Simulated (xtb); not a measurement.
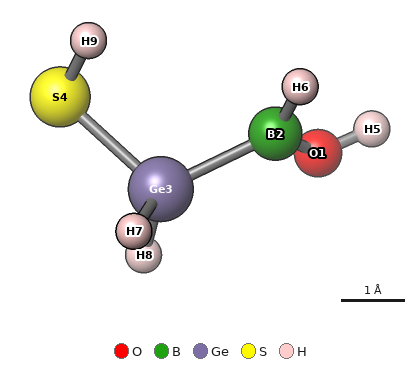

*The structure as given in the input (ball-and-stick view, seen at a tilt; atoms are numbered from 1 in the order of the input). Sticks mark near contacts.*

Bond lengths as drawn: B–Ge 2.04 Å, B–H 1.18 Å, B–O 1.32 Å, Ge–H 1.51 to 1.52 Å, Ge–S 2.23 Å, H–O 0.96 Å and H–S 1.33 Å.

Frequency calculation of GeBH$_{5}$SO

System: GeBH$_{5}$SO.
Method: GFN2-xTB (xtb 6.7.1).

The geometry was optimised with GFN2-xTB.

The program's output:
```
* xtb version 6.7.1
   ID    Z sym.   atoms
    1    8 O      1
    2    5 B      2
    3   32 Ge     3
    4   16 S      4
    5    1 H      5-9

           -------------------------------------------------
          |                Calculation Setup                |
           -------------------------------------------------

          program call               : xtb struc.xyz --hess --input xcontrol --parallel 1
          coordinate file            : struc.xyz
          omp threads                :                     1

           -------------------------------------------------
          |                 G F N 2 - x T B                 |
           -------------------------------------------------

      * Hamiltonian:
        H0-scaling (s, p, d)           1.850000    2.230000    2.230000
        zeta-weighting                 0.500000
      * Dispersion:
        s8                             2.700000
        a1                             0.520000
        a2                             5.000000
        s9                             5.000000
      * Repulsion:
        kExp                           1.500000    1.000000
        rExp                           1.000000
      * Coulomb:
        alpha                          2.000000
        third order                    shell-resolved
        anisotropic                    true
        a3                             3.000000
        a5                             4.000000
        cn-shift                       1.200000
        cn-exp                         4.000000
        max-rad                        5.000000

          ...................................................
          :                      SETUP                      :
          :.................................................:
          :  # basis functions                  33          :
          :  # atomic orbitals                  31          :
          :  # shells                           15          :
          :  # electrons                        24          :
          :  max. iterations                   250          :
          :  Hamiltonian                  GFN2-xTB          :
          :  restarted?                      false          :
          :  GBSA solvation                  false          :
          :  PC potential                    false          :
          :  electronic temp.          300.0000000     K    :
          :  accuracy                    1.0000000          :
          :  -> integral cutoff          0.2500000E+02      :
          :  -> integral neglect         0.1000000E-07      :
          :  -> SCF convergence          0.1000000E-05 Eh   :
          :  -> wf. convergence          0.1000000E-03 e    :
          :  Broyden damping             0.4000000          :
          :  net charge                          0          :
          :  unpaired electrons                  0          :
          ...................................................

 iter      E             dE          RMSdq      gap      omega  full diag
   1    -12.6469088 -0.126469E+02  0.982E+00    4.45       0.0  T
   2    -12.6201774  0.267313E-01  0.128E+01    1.91       1.0  T
   3    -13.1422698 -0.522092E+00  0.572E+00    3.08       1.0  T
   4    -13.0650725  0.771972E-01  0.534E+00    2.39       1.0  T
   5    -13.1486123 -0.835398E-01  0.127E+00    3.50       1.0  T
   6    -13.1529518 -0.433952E-02  0.798E-01    3.07       1.0  T
   7    -13.1533541 -0.402238E-03  0.420E-01    3.12       1.0  T
   8    -13.1534819 -0.127818E-03  0.624E-02    3.18       1.0  T
   9    -13.1534902 -0.833055E-05  0.351E-02    3.17       1.0  T
  10    -13.1534919 -0.169230E-05  0.139E-02    3.18       2.4  T
  11    -13.1534926 -0.689676E-06  0.476E-03    3.18       7.0  T
  12    -13.1534926 -0.196704E-07  0.173E-03    3.18      19.2  T
  13    -13.1534926 -0.640527E-08  0.131E-04    3.18     254.5  T
  14    -13.1534926  0.252882E-10  0.879E-05    3.18     379.2  T

   *** convergence criteria satisfied after 14 iterations ***

         #    Occupation            Energy/Eh            Energy/eV
      -------------------------------------------------------------
         1        2.0000           -0.7239759             -19.7004
       ...           ...                  ...                  ...
         6        2.0000           -0.5297768             -14.4160
         7        2.0000           -0.4878982             -13.2764
         8        2.0000           -0.4783012             -13.0152
         9        2.0000           -0.4333018             -11.7907
        10        2.0000           -0.4235711             -11.5260
        11        2.0000           -0.4031631             -10.9706
        12        2.0000           -0.3677272             -10.0064 (HOMO)
        13                         -0.2510150              -6.8305 (LUMO)
        14                         -0.1677483              -4.5647
        15                         -0.1238340              -3.3697
        16                         -0.1009375              -2.7466
        17                         -0.0638966              -1.7387
       ...                                ...                  ...
        31                          1.1236629              30.5764
      -------------------------------------------------------------
                  HL-Gap            0.1167122 Eh            3.1759 eV
             Fermi-level           -0.3093711 Eh           -8.4184 eV

 SCC (total)                   0 d,  0 h,  0 min,  0.015 sec
 SCC setup                      ...        0 min,  0.000 sec (  0.887%)
 Dispersion                     ...        0 min,  0.000 sec (  0.431%)
 classical contributions        ...        0 min,  0.000 sec (  0.142%)
 integral evaluation            ...        0 min,  0.002 sec ( 12.612%)
 iterations                     ...        0 min,  0.009 sec ( 56.329%)
 molecular gradient             ...        0 min,  0.004 sec ( 28.202%)
 printout                       ...        0 min,  0.000 sec (  1.239%)

         :::::::::::::::::::::::::::::::::::::::::::::::::::::
         ::                     SUMMARY                     ::
         :::::::::::::::::::::::::::::::::::::::::::::::::::::
         :: total energy             -13.077918208288 Eh    ::
         :: gradient norm              0.000030845062 Eh/a0 ::
         :: HOMO-LUMO gap              3.175901384313 eV    ::
         ::.................................................::
         :: SCC energy               -13.153486205716 Eh    ::
         :: -> isotropic ES            0.041670932657 Eh    ::
         :: -> anisotropic ES          0.001869660796 Eh    ::
         :: -> anisotropic XC          0.001698186628 Eh    ::
         :: -> dispersion             -0.005006337608 Eh    ::
         :: repulsion energy           0.075567997428 Eh    ::
         :: add. restraining           0.000000000000 Eh    ::
         :: total charge              -0.000000000000 e     ::
         :::::::::::::::::::::::::::::::::::::::::::::::::::::

           -------------------------------------------------
          |                Numerical Hessian                |
           -------------------------------------------------
step length          :   0.00500
SCC accuracy         :   1.00000
Hessian scale factor :   1.00000
frozen atoms in %    :   0.00000    0
RMS gradient         :   0.00003
estimated CPU  time      0.01 min

writing file <hessian>.

 projected vibrational frequencies (cm⁻¹)
eigval :       -0.00    -0.00    -0.00     0.00     0.00     0.00
eigval :       38.32   102.98   120.70   202.29   369.83   382.19
eigval :      515.30   551.31   590.71   661.23   744.53   817.70
eigval :      863.24   951.61  1108.26  1320.85  1846.34  1978.08
eigval :     2423.20  2540.61  3542.17
           -------------------------------------------------
          |                Property Printout                |
           -------------------------------------------------

    * Orbital Energies and Occupations

         #    Occupation            Energy/Eh            Energy/eV
      -------------------------------------------------------------
         1        2.0000           -0.7239759             -19.7004
         2        2.0000           -0.6953689             -18.9220
         3        2.0000           -0.6328294             -17.2202
         4        2.0000           -0.6078258             -16.5398
         5        2.0000           -0.5609935             -15.2654
         6        2.0000           -0.5297766             -14.4160
         7        2.0000           -0.4878978             -13.2764
         8        2.0000           -0.4783011             -13.0152
         9        2.0000           -0.4333019             -11.7907
        10        2.0000           -0.4235712             -11.5260
        11        2.0000           -0.4031629             -10.9706
        12        2.0000           -0.3677274             -10.0064 (HOMO)
        13                         -0.2510143              -6.8304 (LUMO)
        14                         -0.1677483              -4.5647
        15                         -0.1238340              -3.3697
        16                         -0.1009375              -2.7466
        17                         -0.0638965              -1.7387
        18                         -0.0501500              -1.3647
        19                          0.0062249               0.1694
        20                          0.0122354               0.3329
        21                          0.0212579               0.5785
        22                          0.0890918               2.4243
        23                          0.1263400               3.4379
       ...                                ...                  ...
        31                          1.1236629              30.5764
      -------------------------------------------------------------
                  HL-Gap            0.1167131 Eh            3.1759 eV
             Fermi-level           -0.3093708 Eh           -8.4184 eV

     #   Z          covCN         q      C6AA      α(0)
     1   8 O        1.598    -0.392    20.720     6.143
     2   5 B        2.670     0.325    16.827     6.899
     3  32 Ge       3.706     0.118   169.473    23.374
     4  16 S        1.810    -0.331   155.451    20.985
     5   1 H        0.805     0.309     0.693     1.308
     6   1 H        0.936    -0.118     6.233     3.903
     7   1 H        0.932    -0.042     3.889     3.083
     8   1 H        0.936    -0.031     3.647     2.986
     9   1 H        0.923     0.160     1.324     1.799

 Mol. C6AA /au·bohr⁶  :       1792.315312
 Mol. C8AA /au·bohr⁸  :      82207.907304
 Mol. α(0) /au        :         70.480981

Wiberg/Mayer (AO) data.
largest (>0.10) Wiberg bond orders for each atom

 ---------------------------------------------------------------------------
     #   Z sym  total        # sym  WBO       # sym  WBO       # sym  WBO
 ---------------------------------------------------------------------------
     1   8 O    2.309 --     2 B    1.396     5 H    0.875
     2   5 B    3.320 --     1 O    1.396     6 H    0.965     3 Ge   0.752
     3  32 Ge   3.536 --     4 S    1.018     8 H    0.862     7 H    0.842
                             2 B    0.752
     4  16 S    2.103 --     3 Ge   1.018     9 H    0.933
     5   1 H    0.904 --     1 O    0.875
     6   1 H    0.986 --     2 B    0.965
     7   1 H    0.998 --     3 Ge   0.842
     8   1 H    0.999 --     3 Ge   0.862
     9   1 H    0.974 --     4 S    0.933
 ---------------------------------------------------------------------------

Topologies differ in total number of bonds
Writing topology from bond orders to xtbtopo.mol

molecular dipole:
                 x           y           z       tot (Debye)
 q only:        0.349       1.253      -0.717
   full:        0.442       1.876      -1.180       5.745
molecular quadrupole (traceless):
                xx          xy          yy          xz          yz          zz
 q only:       -1.527      -3.144      -1.025       1.472      -0.603       2.552
  q+dip:       -3.115      -4.302       0.062       3.706       0.378       3.053
Molecule has no symmetry elements
It seems to be the C1 point group
   full:       -2.458      -4.090      -0.256       2.533      -0.079       2.714

           -------------------------------------------------
          |               Frequency Printout                |
           -------------------------------------------------
 projected vibrational frequencies (cm⁻¹)
eigval :       -0.00    -0.00    -0.00     0.00     0.00     0.00
eigval :       38.32   102.98   120.70   202.29   369.83   382.19
eigval :      515.30   551.31   590.71   661.23   744.53   817.70
eigval :      863.24   951.61  1108.26  1320.85  1846.34  1978.08
eigval :     2423.20  2540.61  3542.17
 reduced masses (amu)
   1: 28.20   2: 34.31   3: 53.94   4: 46.28   5: 48.06   6: 15.87   7: 24.66   8: 13.40
   9: 11.31  10: 15.01  11: 21.13  12: 35.15  13: 13.97  14:  4.27  15:  4.10  16:  3.05
  17:  3.36  18:  3.73  19:  2.06  20:  1.64  21:  4.78  22: 11.97  23:  1.81  24:  1.97
  25:  1.95  26:  1.77  27:  1.87
 IR intensities (km·mol⁻¹)
   1:  0.07   2:  3.82   3:  1.72   4:  1.15   5:  0.02   6:  5.08   7:  0.85   8: 14.45
   9: 21.44  10:  1.46  11: 21.75  12: 49.19  13: 28.59  14: 45.95  15: 36.19  16:212.17
  17:128.90  18:128.91  19:301.72  20: 98.19  21:120.18  22:182.51  23:443.67  24:461.48
  25:127.28  26:166.68  27: 10.93
 Raman intensities (Ä⁴*amu⁻¹)
   1:  0.00   2:  0.00   3:  0.00   4:  0.00   5:  0.00   6:  0.00   7:  0.00   8:  0.00
   9:  0.00  10:  0.00  11:  0.00  12:  0.00  13:  0.00  14:  0.00  15:  0.00  16:  0.00
  17:  0.00  18:  0.00  19:  0.00  20:  0.00  21:  0.00  22:  0.00  23:  0.00  24:  0.00
  25:  0.00  26:  0.00  27:  0.00
 output can be read by thermo (or use thermo option).
 writing <g98.out> molden fake output.
 recommended (thermochemical) frequency scaling factor: 1.0
           -------------------------------------------------
          |             Thermodynamic Functions             |
           -------------------------------------------------

c1  symmetry found (for desy threshold:  0.10E+00) used in thermo

          ...................................................
          :                      SETUP                      :
          :.................................................:
          :  # frequencies                          21      :
          :  # imaginary freq.                       0      :
          :  linear?                             false      :
          :  only rotor calc.                    false      :
          :  symmetry                               c1      :
          :  rotational number                       1      :
          :  scaling factor                  1.0000000      :
          :  rotor cutoff                   50.0000000 cm⁻¹ :
          :  imag. cutoff                  -20.0000000 cm⁻¹ :
          :.................................................:

    mode    ω/cm⁻¹     T·S(HO)/kcal·mol⁻¹    T·S(FR)/kcal·mol⁻¹   T·S(vib)
   ------------------------------------------------------------------------
       1     38.32    -1.59330 ( 25.66%)    -1.13474 ( 74.34%)    -1.25239
       2    102.98    -1.01283 ( 94.74%)    -0.84228 (  5.26%)    -1.00385
       3    120.70    -0.92103 ( 97.14%)    -0.79529 (  2.86%)    -0.91743
       4    202.29    -0.62975 ( 99.63%)    -0.64239 (  0.37%)    -0.62980
   ------------------------------------------------------------------------

   temp. (K)  partition function   enthalpy   heat capacity  entropy
                                   cal/mol     cal/K/mol   cal/K/mol   J/K/mol
 298.15  VIB   110.                 2834.421     17.038     17.669
         ROT  0.188E+06              888.752      2.981     27.115
         INT  0.207E+08             3723.174     20.018     44.783
         TR   0.154E+28             1481.254      4.968     40.628
         TOT                        5204.4277    24.9866    85.4113   357.3610

       T/K    H(0)-H(T)+PV         H(T)/Eh          T*S/Eh         G(T)/Eh
   ------------------------------------------------------------------------
    298.15    0.829378E-02    0.576650E-01    0.405817E-01    0.170833E-01
   ------------------------------------------------------------------------

         :::::::::::::::::::::::::::::::::::::::::::::::::::::
         ::                  THERMODYNAMIC                  ::
         :::::::::::::::::::::::::::::::::::::::::::::::::::::
         :: total free energy         -13.060834926191 Eh   ::
         ::.................................................::
         :: total energy              -13.077918208316 Eh   ::
         :: zero point energy           0.049371179145 Eh   ::
         :: G(RRHO) w/o ZPVE           -0.032287897020 Eh   ::
         :: G(RRHO) contrib.            0.017083282125 Eh   ::
         :::::::::::::::::::::::::::::::::::::::::::::::::::::

           -------------------------------------------------
          | TOTAL ENERGY              -13.077918208316 Eh   |
          | TOTAL ENTHALPY            -13.020253245678 Eh   |
          | TOTAL FREE ENERGY         -13.060834926191 Eh   |
          | GRADIENT NORM               0.000030848715 Eh/α |
          | HOMO-LUMO GAP               3.175923978508 eV   |
           -------------------------------------------------

------------------------------------------------------------------------
------------------------------------------------------------------------
 total:
 *  cpu-time:     0 d,  0 h,  0 min,  0.526 sec
 * ratio c/w:     0.907 speedup
 SCF:
 *  cpu-time:     0 d,  0 h,  0 min,  0.015 sec
 * ratio c/w:     0.961 speedup
 analytical hessian:
 *  cpu-time:     0 d,  0 h,  0 min,  0.492 sec
 * ratio c/w:     0.906 speedup
```

Standard error:
```
normal termination of xtb
```

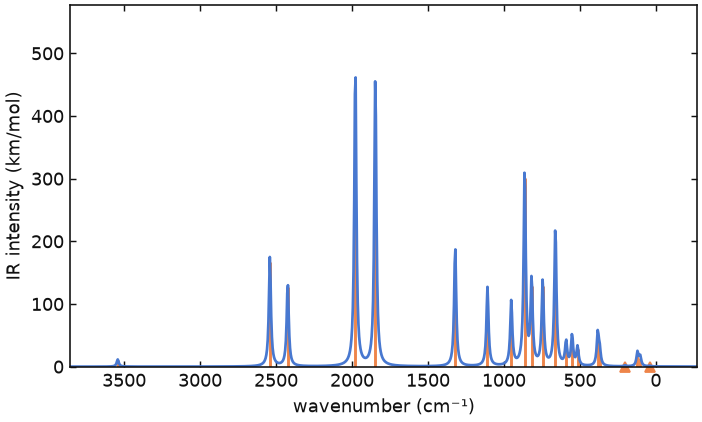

*Harmonic infrared spectrum, unscaled: sticks (degenerate modes added up, dark ones marked on the axis) with a Lorentzian envelope of 16 cm⁻¹ full width, scaled to the tallest stick.*

21 modes from 38 to 3542 cm⁻¹, none imaginary. The strongest line is at 1978 cm⁻¹ (461 km/mol).

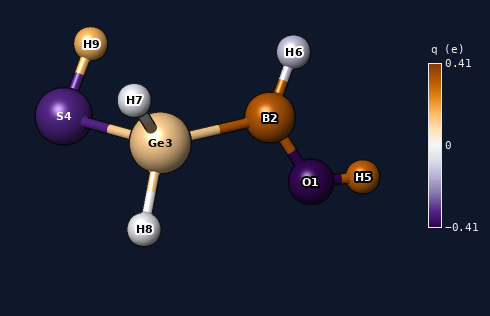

*Mulliken charges, as the colour of each atom (ball-and-stick view, seen at a tilt; atoms are numbered from 1 in the order of the input).*

By element: O −0.39, B +0.32, Ge +0.12, S −0.33 and H −0.12 to +0.31 e.

This output came from the following input.

Input file (struc.xyz):
```
9
BGeH5OS
O     -0.09260100     0.82861500    -1.88149200
B      0.19782300     0.94554800    -0.59971500
Ge     0.42925700    -0.85051500     0.34653600
S     -1.32766300    -1.29085200     1.64824600
H     -0.25572900     1.60959400    -2.41561900
H      0.27236000     1.98699800    -0.05090000
H      1.63737000    -1.05568700     1.25004000
H      0.45977200    -2.06966400    -0.53831200
H     -1.32059800    -0.10403700     2.24121600
```

File xcontrol:
```
$hess
   sccacc=1
$end
```

Launched with:
```bash
xtb struc.xyz --hess --input xcontrol --parallel 1 > run.log 2> xtb.err
```

Key numbers:

- outcome: converged
- electrons treated: 24
- total energy: −13.077918 hartree
- dispersion energy: −0.005006 hartree
- basis functions: 33
- HOMO: −10.01 eV
- LUMO: −6.83 eV
- zero-point energy: 0.049371 hartree
- dipole moment: 5.74 D
- wavenumbers, lowest and highest: 38 and 3542 cm⁻¹
- hardware: 1 thread of Intel Xeon @ 2.50GHz (Skylake/Cascade Lake), 189 GiB of memory available, shared host
- wall time: 0.66 s
- peak memory: 0.071 GiB

Settings chosen away from the usual ones: method = gfn2-xtb; task = frequencies; x = {"hess_scc_accuracy": 1}; geo = {"prev": "A"}.
